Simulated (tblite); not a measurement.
# C4H4FN (SMILES [H]/N=C/C1=C(F)C1) at 3 levels

We compute a comparison of 3 runs (IPEA1-xTB, GFN2-xTB, GFN1-xTB) of C4H4FN. 

Program for the calculation: tblite 0.8.0.

3 further runs of the same task are left out: 3 set aside as unsound or not needed.

**1. Starting point**

C4H4FN: 10 atoms, total charge 0, spin state singlet. SMILES: `[H]/N=C/C1=C(F)C1`. Geometry: relaxed at GFN2-xTB. This is one conformer, not always the lowest.

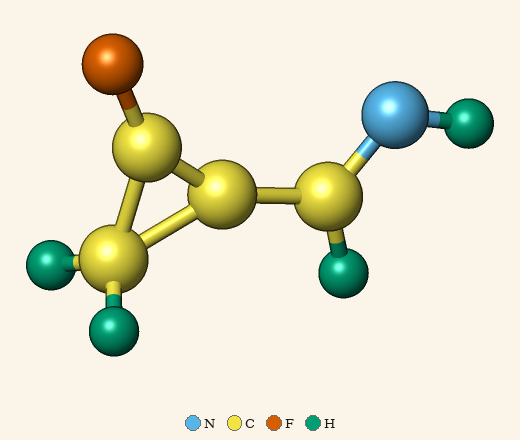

The structure, seen from a chosen angle (nitrogen blue, carbon yellow, fluorine orange, hydrogen teal).

**2. Energy and forces at IPEA1-xTB (run 1)**

Input file molecule.xyz:

```xyz
10

N      0.270610    -1.709460    -1.445500
C      0.400900    -1.223080    -0.286540
C     -0.042410     0.102230    -0.008370
C     -0.583310     1.240660    -0.350560
F     -1.134670     2.025910    -1.241300
C     -0.166710     1.176710     1.070460
H      0.613330    -2.660290    -1.555790
H      0.843390    -1.741420     0.576020
H     -0.918020     1.073600     1.845880
H      0.716900     1.715130     1.395710
```

Input file run.py:

```python
import json
import numpy as np
from ase.io import read
from tblite.ase import TBLite
from ase.units import Debye

mol = read("molecule.xyz")
start = mol.get_positions()

mol.calc = TBLite(method="IPEA1-xTB", multiplicity=1, verbosity=0)
print(f"E: {mol.get_potential_energy():.6f} eV")
print(f"Dipole: {np.linalg.norm(mol.get_dipole_moment()) / Debye:.4f} D")
for a, q in zip(mol, mol.get_charges()):
    print(f"{a.symbol}{a.index + 1} {q:+.4f}")
print("Forces (eV/angstrom):")
for a, F in zip(mol, mol.get_forces()):
    print(f"{a.symbol:<2} {F[0]:11.6f} {F[1]:11.6f} {F[2]:11.6f}")
json.dump(dict(energy=mol.get_potential_energy(), forces=mol.get_forces().tolist(), dipole=mol.get_dipole_moment().tolist(), charges=mol.get_charges().tolist(),
               symbols=mol.get_chemical_symbols(), start=start.tolist(), final=mol.positions.tolist()), open("results.json", "w"))
```

The run is started by

```
$ python run.py
```

Standard output:

```text
E: -569.519557 eV
Dipole: 3.7014 D
N1 -0.3106
C2 +0.0822
C3 -0.0058
C4 +0.1255
F5 -0.1213
C6 -0.0468
H7 +0.1512
H8 +0.0564
H9 +0.0346
H10 +0.0346
Forces (eV/angstrom):
N    -0.022199    0.101074    0.062214
C    -0.203955    0.592916    0.107534
C     0.092100   -0.160625    0.104235
C    -0.163090    0.296057   -0.187637
F     0.218622   -0.342354    0.316112
C    -0.028887   -0.079874   -0.214523
H     0.113205   -0.345521   -0.081428
H     0.016503   -0.160954   -0.169444
H    -0.073843    0.025585    0.049344
H     0.051544    0.073696    0.013592
```

It took 0.79 s on 1 thread of Intel Xeon Platinum 8259CL at 2.50GHz (Skylake/Cascade Lake), shared host.

**3. Energy and one-electron properties at GFN2-xTB (run 2)**

Input file start.xyz:

```xyz
10

N      0.270610    -1.709460    -1.445500
C      0.400900    -1.223080    -0.286540
C     -0.042410     0.102230    -0.008370
C     -0.583310     1.240660    -0.350560
F     -1.134670     2.025910    -1.241300
C     -0.166710     1.176710     1.070460
H      0.613330    -2.660290    -1.555790
H      0.843390    -1.741420     0.576020
H     -0.918020     1.073600     1.845880
H      0.716900     1.715130     1.395710
```

Input file calc.py:

```python
# GFN2-xTB single point with population analysis
import json
import numpy as np
from tblite.interface import Calculator
from tblite.interface import symbols_to_numbers

symbols = list(map(str, np.loadtxt("start.xyz", skiprows=2, usecols=0, dtype=str, ndmin=1)))
numbers = np.array(symbols_to_numbers(symbols))
positions = np.loadtxt("start.xyz", skiprows=2, usecols=(1, 2, 3), ndmin=2) / 0.52917721

calculator = Calculator("GFN2-xTB", numbers, positions, charge=0, uhf=0)
calculator.add("bond-orders")
calculator.add("molecular-multipoles")
sp = calculator.singlepoint()

thr = 0.1
print(f"Energy: {sp.get('energy') * 27.211386:.8f} eV")
eps = np.atleast_2d(sp.get("orbital-energies")) * 27.211386
occ = np.atleast_2d(sp.get("orbital-occupations"))
filled = occ.sum(axis=0) if eps.shape[0] == 1 else occ[0]
homo = np.nonzero(filled > 0.5)[0].max()
print(f"HOMO {eps[0, homo]:.4f} eV")
if homo + 1 < eps.shape[1]:
    print(f"LUMO {eps[0, homo + 1]:.4f} eV, gap {eps[0, homo + 1] - eps[0, homo]:.4f} eV")
mu = sp.get("dipole") * 2.541746
print(f"Dipole moment: {np.linalg.norm(mu):.4f} D, components " + " ".join(f"{c:.4f}" for c in mu))
q = sp.get("charges")
print("atom     charge    atomic energy/Eh")
for i, (s, e) in enumerate(zip(symbols, sp.get("energies"))):
    print(f"{s:<2}{i + 1:<3} {q[i]:9.4f} {e:14.6f}")
bo = sp.get("bond-orders")
bo = bo[..., 0] if bo.ndim == 3 else bo
print("Bond orders above {}:".format(thr))
for i in range(len(symbols)):
    for k in range(i):
        if bo[i, k] > thr:
            print(f"  {symbols[k]}{k + 1}-{symbols[i]}{i + 1}  {bo[i, k]:.3f}")
print("traceless quadrupole (xx xy yy xz yz zz, e bohr^2):", np.round(sp.get("quadrupole"), 4))
out = {k: np.asarray(sp.get(k)).tolist() for k in ("energy", "gradient", "charges", "dipole", "orbital-energies", "orbital-occupations", "bond-orders", "energies", "quadrupole")}
out.update(symbols=symbols, positions=(positions * 0.529177210903).tolist())
json.dump(out, open("results.json", "w"))
```

The run is started by

```
$ python calc.py
```

Standard output:

```text
------------------------------------------------------------
  cycle        total energy    energy error   density error
------------------------------------------------------------
      1     -17.98564380016  -1.8228382E+01   2.0421440E-01
      2     -18.05588581468  -7.0242015E-02   1.2594506E-01
      3     -18.10192858777  -4.6042773E-02   7.5278196E-02
      4     -18.11362692293  -1.1698335E-02   2.9680000E-02
      5     -18.11879717666  -5.1702537E-03   8.6807410E-03
      6     -18.11924816067  -4.5098401E-04   3.4281946E-03
      7     -18.11928559681  -3.7436145E-05   9.7902333E-04
      8     -18.11928867142  -3.0746072E-06   3.5701675E-04
      9     -18.11928875574  -8.4314323E-08   8.6728435E-05
     10     -18.11928878045  -2.4718204E-08   2.7563927E-05
     11     -18.11928878074  -2.8758151E-10   7.5758893E-06
------------------------------------------------------------

 total:                                   0.005 sec
Energy: -493.05096106 eV
HOMO -10.5502 eV
LUMO -7.9191 eV, gap 2.6311 eV
Dipole moment: 2.9148 D, components 1.0504 -0.8640 2.5780
atom     charge    atomic energy/Eh
N 1     -0.2963      -2.953281
C 2      0.1039      -2.145762
C 3     -0.0191      -2.111078
C 4      0.1929      -2.074224
F 5     -0.1531      -4.748196
C 6     -0.0838      -2.149885
H 7      0.1508      -0.463583
H 8      0.0162      -0.493435
H 9      0.0443      -0.489916
H 10     0.0443      -0.489929
Bond orders above 0.1:
  N1-C2  1.860
  C2-C3  1.126
  N1-C4  0.116
  C3-C4  1.742
  C3-F5  0.110
  C4-F5  1.024
  C3-C6  0.910
  C4-C6  0.962
  N1-H7  0.951
  C2-H8  0.940
  C6-H9  0.972
  C6-H10  0.972
traceless quadrupole (xx xy yy xz yz zz, e bohr^2): [ 1.4088 -1.0488  3.0585 -4.0463  2.5172 -4.4674]
```

It took 0.18 s on 1 thread of Intel Xeon Platinum 8259CL at 2.50GHz (Skylake/Cascade Lake), shared host.

Atomic charges (e):

```csv
atom,Mulliken
N1,-0.296
C2,+0.104
C3,-0.019
C4,+0.193
F5,-0.153
C6,-0.084
H7,+0.151
H8,+0.016
H9,+0.044
H10,+0.044
```

**4. The polarisability at GFN1-xTB (run 3)**

Input file molecule.sdf:

```

     RDKit          3D

 10 10  0  0  0  0  0  0  0  0999 V2000
    0.2706   -1.7095   -1.4455 N   0  0  0  0  0  0  0  0  0  0  0  0
    0.4009   -1.2231   -0.2865 C   0  0  0  0  0  0  0  0  0  0  0  0
   -0.0424    0.1022   -0.0084 C   0  0  0  0  0  0  0  0  0  0  0  0
   -0.5833    1.2407   -0.3506 C   0  0  0  0  0  0  0  0  0  0  0  0
   -1.1347    2.0259   -1.2413 F   0  0  0  0  0  0  0  0  0  0  0  0
   -0.1667    1.1767    1.0705 C   0  0  0  0  0  0  0  0  0  0  0  0
    0.6133   -2.6603   -1.5558 H   0  0  0  0  0  0  0  0  0  0  0  0
    0.8434   -1.7414    0.5760 H   0  0  0  0  0  0  0  0  0  0  0  0
   -0.9180    1.0736    1.8459 H   0  0  0  0  0  0  0  0  0  0  0  0
    0.7169    1.7151    1.3957 H   0  0  0  0  0  0  0  0  0  0  0  0
  2  1  2  0
  3  2  1  0
  4  3  2  0
  5  4  1  0
  6  4  1  0
  6  3  1  0
  7  1  1  0
  8  2  1  0
  9  6  1  0
 10  6  1  0
M  END
$$$$
```

Input file xtb_job.py:

```python
import json
import numpy as np
from tblite.interface import Calculator
from tblite.library import ffi
from rdkit import Chem

mol = Chem.MolFromMolFile("molecule.sdf", removeHs=False, sanitize=False)
symbols = [a.GetSymbol() for a in mol.GetAtoms()]
numbers = np.array([a.GetAtomicNum() for a in mol.GetAtoms()])
positions = mol.GetConformer().GetPositions() / 0.5291772

def dipole(field):
    calc = Calculator("GFN1-xTB", numbers, positions, charge=0, uhf=0)
    calc.set("verbosity", 0)
    calc.set("accuracy", 0.01)
    calc.add("electric-field", ffi.new("double[3]", list(field)))
    return calc.singlepoint()

F = 0.0005  # field step, atomic units
res = dipole([0.0, 0.0, 0.0])
alpha = np.array([(dipole(F * v).get('dipole') - dipole(-F * v).get('dipole')) / (2 * F) for v in np.eye(3)])
print(f"E = {res.get('energy'):.8f} Eh")
print("polarizability tensor (bohr^3)")
for row in alpha:
    print("".join(f"{v:12.4f}" for v in row))
w = np.linalg.eigvalsh((alpha + alpha.T) / 2)
print("principal values", np.round(w, 3), " isotropic %.3f" % w.mean())
out = {k: np.asarray(res.get(k)).tolist() for k in ("energy", "gradient", "charges", "dipole", "orbital-energies", "orbital-occupations")}
out.update(symbols=symbols, positions=(positions * 0.529177210903).tolist(), alpha=alpha.tolist())
json.dump(out, open("results.json", "w"))
```

The run is started by

```
$ python xtb_job.py
```

Standard output:

```text
E = -18.82055493 Eh
polarizability tensor (bohr^3)
     18.2904    -12.4494      1.4445
    -12.4495     52.1948     10.5432
      1.4444     10.5430     33.2170
principal values [13.012 30.906 59.784]  isotropic 34.567
```

Run time: 0.28 s. Hardware: 1 thread of Intel Xeon Platinum 8259CL at 2.50GHz (Skylake/Cascade Lake), shared host.

**5. The series**

```csv
run,level,task,accuracy,energy (Eh),dipole moment (D),largest force (eV/Å),wall time
1,IPEA1-xTB,gradient,–,-20.929458,3.70,0.636,0.79 s
2,GFN2-xTB,properties,–,-18.119289,2.91,0.010,0.18 s
3,GFN1-xTB,polarizability,0.01,-18.820555,3.14,0.513,0.28 s
```

**6. Outcome**

| quantity | value |
| --- | --- |
| run 3: total energy | -18.82055 Eh |
| run 3: dipole moment | 3.14 D |
| run 3: HOMO energy | -11.66 eV |
| run 3: LUMO energy | -8.35 eV |
| run 3: HOMO–LUMO gap | 3.32 eV |
| run 3: largest force on an atom | 0.513 eV/Å |
| run 3: mean static polarisability | 34.6 bohr³ |

The dipole moment (its size) runs from 2.91 D (GFN2-xTB) to 3.70 D (IPEA1-xTB). Force-field and semi-empirical energies have zeros of their own, so their totals don't compare. All runs together took 1.2 s, the longest 0.79 s.
